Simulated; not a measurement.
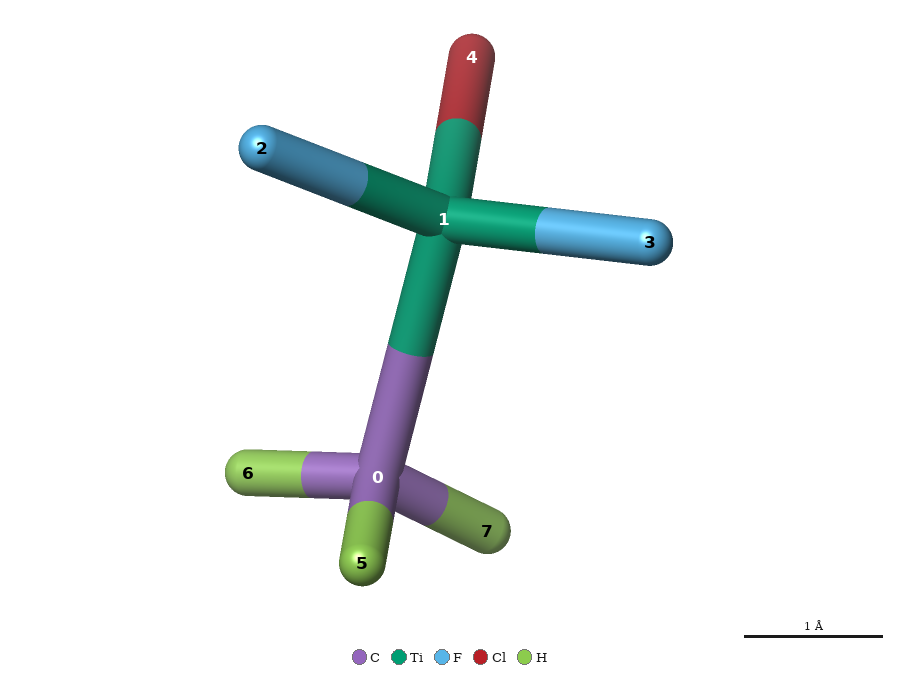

The picture shows the input geometry. Atoms are numbered from 0, in the order of the input.

Input:

```yaml
crystal:
  periodic: [false, false, false]
  atoms:
    - {symbol: C, position_ang: [-0.889919, -0.182738, 0.547363]}
    - {symbol: Ti, position_ang: [0.814047, 0.061592, -0.529189]}
    - {symbol: F, position_ang: [1.950674, -1.078199, 0.145678]}
    - {symbol: F, position_ang: [0.375150, -0.317574, -2.175425]}
    - {symbol: Cl, position_ang: [1.402123, 2.150324, -0.243873]}
    - {symbol: H, position_ang: [-1.220163, -1.219736, 0.431852]}
    - {symbol: H, position_ang: [-0.683983, 0.030148, 1.599733]}
    - {symbol: H, position_ang: [-1.655728, 0.499084, 0.168061]}
basis:
  gaussian: {orbitals: "6-31G*"}
hamiltonian: {xc: {name: revPBE}, dispersion: d3bj}
md: {timestep: 1 fs, n_steps: 30, ensemble: nve, temperature: 1500, initial_velocities: maxwell_boltzmann, seed: 199}
```

Command:

```sh
dft run in.yaml --threads 4 --pin off --events-out ev --progress --plain --max-ram 10444MiB
```

Result (its end):

```
mean field -42153.86716193 eV, -1549.1260452837 hartree, gradient 8.8e-6 eV, S^2 0.000000; 1 other end points of the search recorded, 0 dependent functions left out
the calculation of the forces begins
reference -42153.86725974 eV, -1549.1260488779 hartree; 33, 33 occupied and 73, 73 virtual orbitals, 1188 factors
md step    30: t =    30.00 fs  T =   752.0 K  F+E_penalty+E_count = -42154.26285637 eV  E_kin = 0.583217 eV  conserved = -42153.67963971 eV  (32 SCF iters, 3 dispersion substeps)
Total energy: -42154.26295417 eV, -1549.1405903801 hartree
Atom 0 at    -0.862340    -0.364920     0.494618 Å, force    -1.773762     2.223757    -3.515028 eV/Å
Atom 1 at     0.906762     0.048776    -0.489924 Å, force     0.130013     0.050949     1.151413 eV/Å
Atom 2 at     1.811107    -1.338386     0.214907 Å, force    -0.181919     1.038789    -0.582557 eV/Å
Atom 3 at     0.310006    -0.179244    -2.084153 Å, force     0.008989    -0.334537    -0.773250 eV/Å
Atom 4 at     1.378173     2.311954    -0.352503 Å, force    -0.040619    -1.024635     0.199169 eV/Å
Atom 5 at    -1.109898    -1.376949     0.156464 Å, force    -0.242739    -0.225079    -0.242720 eV/Å
Atom 6 at    -0.773005    -0.369608     1.527094 Å, force     0.134885     0.287847     2.603228 eV/Å
Atom 7 at    -1.707753     0.447866     0.075301 Å, force     1.965153    -2.017090     1.159746 eV/Å
Dipole moment:    -0.142763    -0.291477     0.078573 e Å
```

The run converged.

Time and hardware: the run behind this (8 atoms in its input) needed 45 s of wall time on 4 threads of Arm Neoverse V1. The host was shared with other jobs. The program was a development build.
